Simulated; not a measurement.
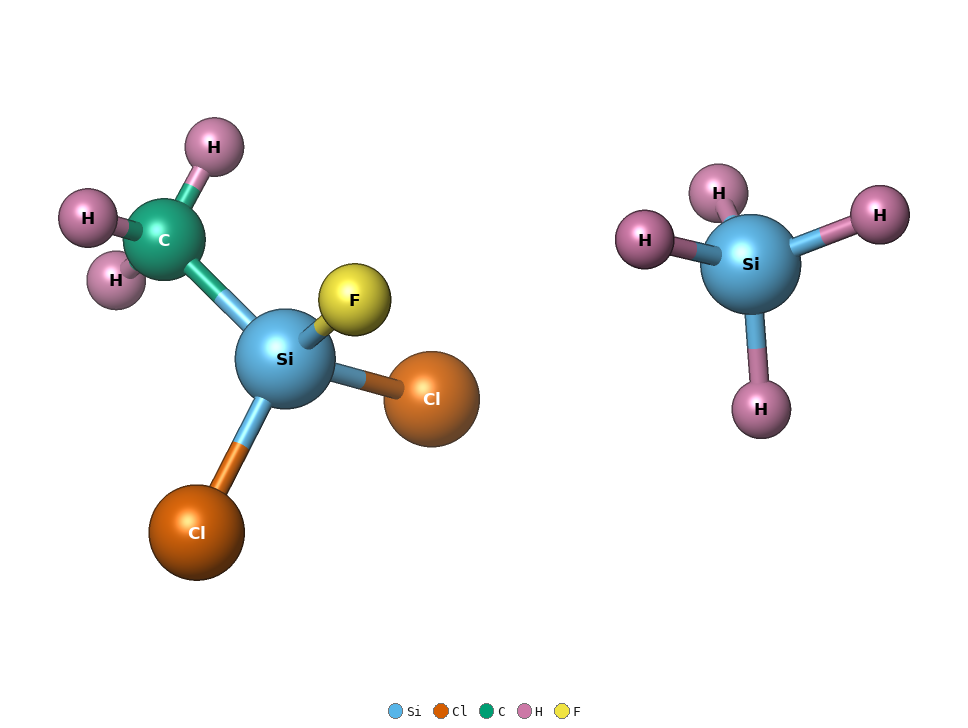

Ball-and-stick drawing of a structure. Every bond is drawn as one stick, whatever its order.

The computed structure is the end point of a PBE0-D4/def2-TZVP optimisation.

What does the picture show?

It has 13 atoms: 1 carbon, 7 hydrogen, 2 chlorine, 1 fluorine and 2 silicon (CH7Cl2FSi2). Judged by distances it falls into 2 fragments: CH3Cl2FSi, SiH4. The point group is C1. Coordination: 2 Si tetrahedral; 1 C tetrahedral.

The PBE0-D4/def2-TZVP run behind this (13 atoms in its input) took 29 s (wall time) on one NVIDIA H100 GPU, with 4 threads of AMD EPYC 7R13. The host and GPU were shared with other jobs. The program was a development build.
